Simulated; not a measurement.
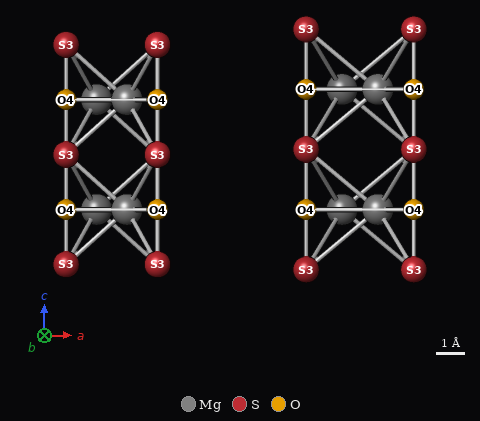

Two geometries of a crystal of Mg₂SO (a generated structure, set up in P6/mmm) (coarse preliminary run), drawn at one scale. One is the start of a relaxation, the other its converged end. A ball-and-stick model of the cell of the calculation, seen along the b axis.

Method: DFT PBE, scalar-relativistic, plane waves, PAW. Settings: plane-wave cutoff 420 eV; k-point mesh 6 × 6 × 4; occupations gaussian; smearing width 0.1 eV; no spin polarisation; cell and atoms relaxed; force threshold 0.04 eV/Å; at most 70 steps.

Which geometry has the lower energy?

The right one is the relaxed one. Over 7 accepted moves (9 points after the start) the energy falls by 703 meV per atom. All forces vanish by symmetry, so only the cell relaxes. The pressure goes from 46.54 to −0.04 GPa. At 2 points the geometry stayed and the basis and grid were re-selected for the new cell (energy shift of 49.5 meV per atom at most each time). The atoms keep their places relative to the cell (all moves are under 0.005 Å). The drawn cell changes as follows: a = b 3.808 → 4.489 Å (+17.9 %), c 3.966 → 4.337 Å (+9.3 %); the volume changes by +52.0 %. Among the contacts that change: Mg–S 2.961 → 3.379 Å, Mg–Mg 2.198 → 2.592 Å, Mg–O 2.198 → 2.592 Å, O–S 1.983 → 2.168 Å. The space group stays P6/mmm (No. 191). The run took 17 s on 1 thread of Arm Neoverse V1, with other jobs on the host, peak memory 0.33 GiB.

Limits of the set-up: the k-point mesh may be coarse for a cell with partly filled bands.
